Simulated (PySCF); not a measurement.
**C3H9BO (SMILES CB(C)CO): density, localisation and related maps**

Input file:

```
{"job": {"kind": "uv", "xc": "PBE0", "basis": "def2-SVPD", "nstates": 6, "ntriplets": 2}, "charge": 0, "multiplicity": 1}
C     -1.305375    -1.170554    -0.039869
B     -0.262477    -0.036109     0.288913
C     -0.720797     1.408647     0.691822
C      1.286346    -0.385353     0.218039
O      2.135466     0.735798     0.443626
H     -1.784352    -0.953978    -0.994560
H     -2.109554    -1.202370     0.692581
H     -0.875536    -2.166815    -0.114287
H     -1.750574     1.643609     0.434199
H     -0.625835     1.512654     1.773144
H     -0.067841     2.169601     0.271739
H      1.519007    -0.834096    -0.761316
H      1.507916    -1.170230     0.959917
H      3.052928     0.448723     0.393911
```

Launched as:

```sh
OMP_NUM_THREADS=1 python probes_run.py task.json out
```

Geometry: GFN2-xTB.

Method: PBE0/def2-SVPD, SCF density, gas phase (PySCF 2.14.0).

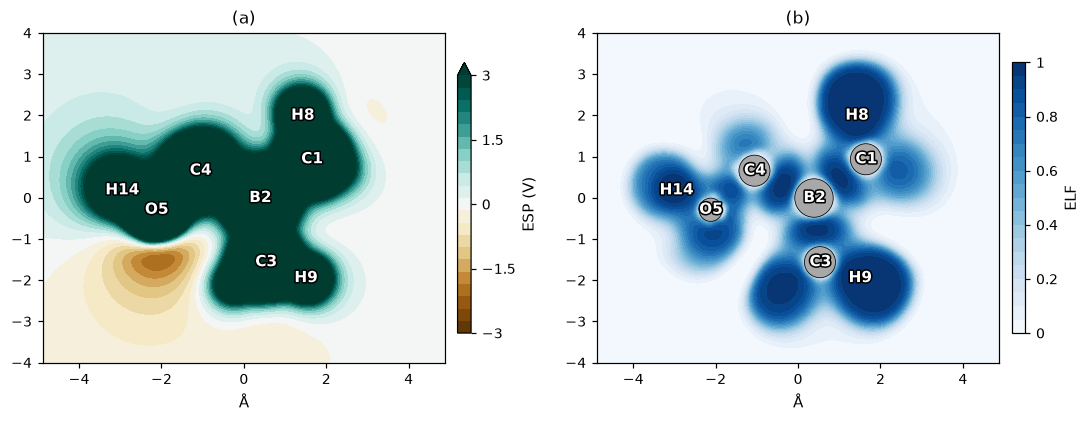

Figure 1. (a) molecular electrostatic potential; (b) ELF on the plane of atoms C4, O5 and H14. Grey discs cover the atomic cores in the ELF map.

**What do the fields say about this system?**

The plane passes through C, B, O and H nuclei.
C–O (1.42 Å): the ELF peaks at about 0.90 between the atoms: a polar covalent bond.
C–B (1.57 Å): the ELF peaks at about 1 between the atoms; a covalent bond.
O–H (0.96 Å): the ELF climbs to about 1 towards the hydrogen, as it does in any bond to H; an ordinary covalent bond to hydrogen.
C–H (1.09 Å): the ELF climbs to about 1 towards the hydrogen: a covalent bond by its length.
The ELF also peaks beside O5, away from the bonds: lone-pair regions.
In this plane, outside the dense part of the molecule, the potential is most negative (−2.1 V) near O5.

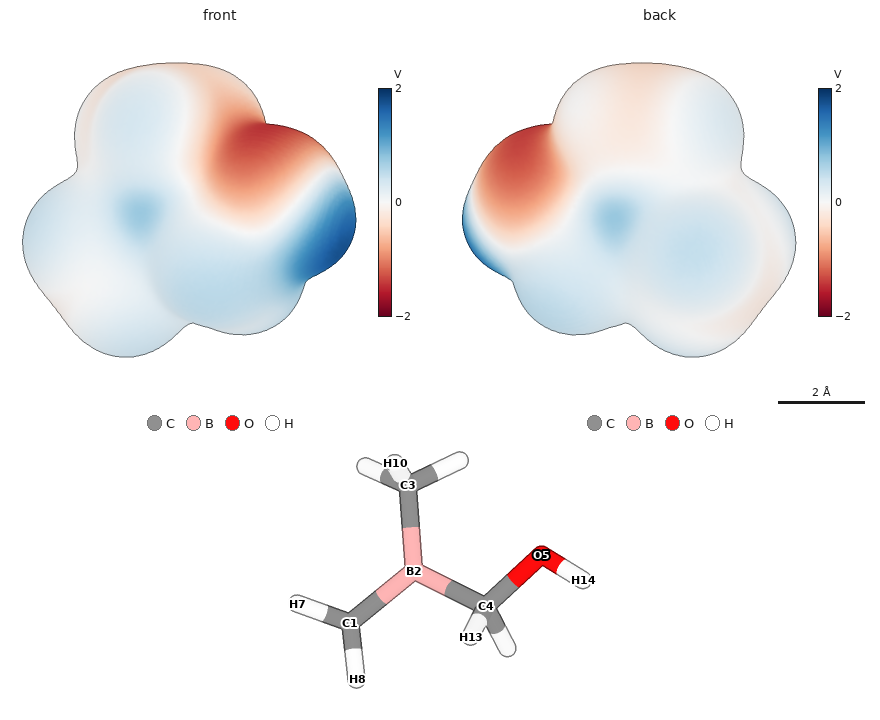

Figure 2. The molecular electrostatic potential painted on the density surface at 0.001 e/bohr³, seen from the front and from behind; the colour scale runs from red (negative) to blue (positive). The bare structure is drawn below in the same view.

**Describe the electrostatic potential map.**

The most negative region (about −1.4 V) lies over O5, the most positive (about +1.7 V) over H14. O5 is a likely acceptor of a hydrogen bond.

**What dipole moment does the calculation give?**

Its dipole moment is 1.48 D.

Time and hardware: the TDDFT PBE0/def2-SVPD run behind this (14 atoms in its input) took 20 s of wall time on one thread of Intel Xeon Platinum 8488C, with a peak memory of 0.73 GiB. The host was shared with other jobs.
